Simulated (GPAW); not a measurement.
# Eigenchannels: Cu chain with one bond drawn out by 0.2 Å

The transmission of a Cu chain with one bond drawn out by 0.2 Å is taken apart here into eigenchannels, independent ways through the junction (LDA in GPAW, DZP basis). They are numbered by size at each energy, so that one number can stand for different waves at different energies. At some energies further channels pass something, which are left out here. The atoms stand where they were built, without relaxation. Both spins are treated alike.

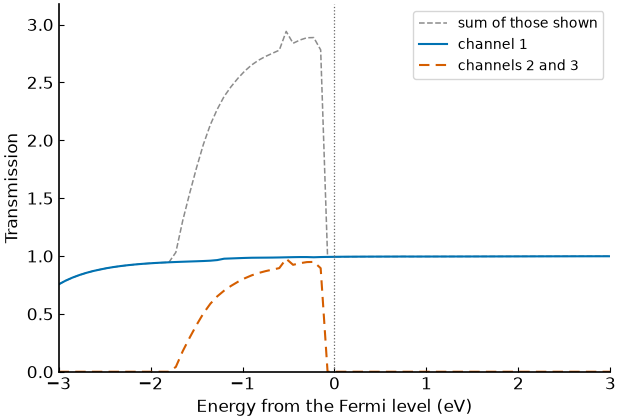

At the Fermi level channel 1, channel 2 and channel 3 pass 0.99, 0.00 and 0.00 of an electron wave for each spin; at low temperature practically all the current takes one of them. In this window channel 2 passes more than a tenth only between −1.65 and −0.15 eV. The leads are straight, evenly spaced chains, which a free chain of such atoms needn't be.

Values given without a source come from calculations.

Run time: 29 s on 1 thread of AMD EPYC 7R43 (Zen 3), shared host (GPAW, transmission, LDA, LCAO, Cu, 10 atoms, k-mesh 1×1×4, basis dzp, transverse mesh 1×1).
